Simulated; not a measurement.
## Electronic structure of F2HIn (SMILES [F][InH][F]) in real space

```xyz
4

F    -1.7466   -0.6369    0.2125
In    0.0522    0.0758   -0.0641
F     1.4042   -0.9735    0.8172
H     0.3564    1.4723   -0.9610
```

Geometry: displaced from a GFN2-xTB structure; core potentials replace the inner electrons of In; not at a stationary point (largest force 0.5 eV/Å).

Level of theory: RKS PBE0-D4/def2-TZVPP.

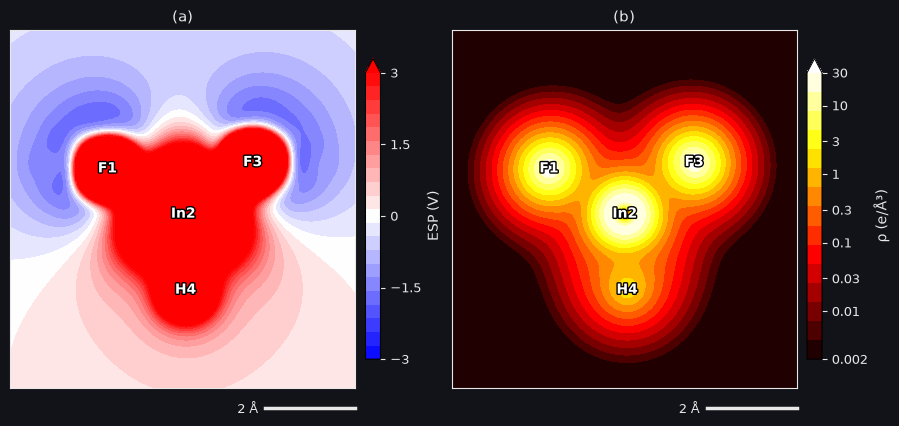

Figure 1. (a) electrostatic potential; (b) electron density on the molecular plane.

Interpret the plot.

Answer.
- The plane passes through F, In and H nuclei.
- In–F (1.92 Å): ρ is about 0.84 e/Å³ halfway.
- In–H (1.69 Å): the density is about 1.3 e/Å³ at the midpoint.
- In this plane, outside the dense part of the molecule, the potential is most negative (−1.8 V) near F1 and F3.

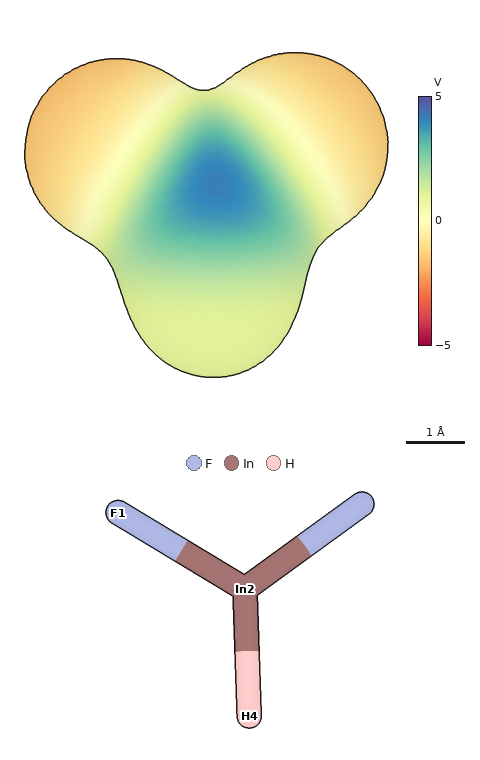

Figure 2. The electrostatic potential painted on the density surface at 0.002 e/bohr³, seen across its widest extent; red is negative and blue positive. The bare structure is drawn below in the same view.

Where is the surface potential most negative and most positive?

Answer. The most negative region (about −1.6 V) lies over F1, the most positive (about +4.1 V) over In2.

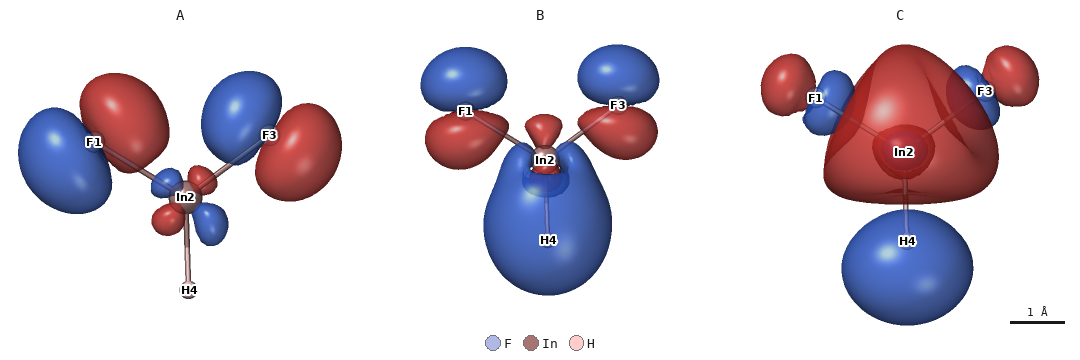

Figure 3. Three frontier orbitals at ±0.08 Å⁻³ᐟ² (blue and red are the two phases), in no order.

Order the three orbitals by energy and name them.

Answer. A is the HOMO−1 (−10.43 eV). By Hirshfeld shares it lies mainly on F1 (about 45 %), F3 (about 45 %) and In2 (about 5 %); it is symmetric in the molecular plane (an in-plane orbital: σ, lone-pair or in-plane π type); largely a combination of lone pairs on F1 and F3. B is the HOMO (−9.88 eV). By Hirshfeld shares it lies mainly on F1 (about 25 %), F3 (about 25 %), H4 (about 25 %) and In2 (about 20 %); it is symmetric in the molecular plane (an in-plane orbital: σ, lone-pair or in-plane π type). C is the LUMO (−1.95 eV). It lies mainly on In2 (about 60 %), H4 (about 20 %), F1 (about 10 %) and F3 (about 10 %); it is symmetric in the molecular plane (an in-plane orbital: σ, lone-pair or in-plane π type).

What is the HOMO–LUMO gap?

Answer. 7.93 eV between the orbital energies.

The PBE0-D4/def2-TZVPP run behind this (4 atoms in its input) took 1.6 s (wall time) on 4 threads of Arm Neoverse N1. The command was `dft run in.yaml --threads 4 --pin off --events-out ev --progress --plain --max-ram 5222MiB`. The host was shared, so the time is rough. The program was a development build.
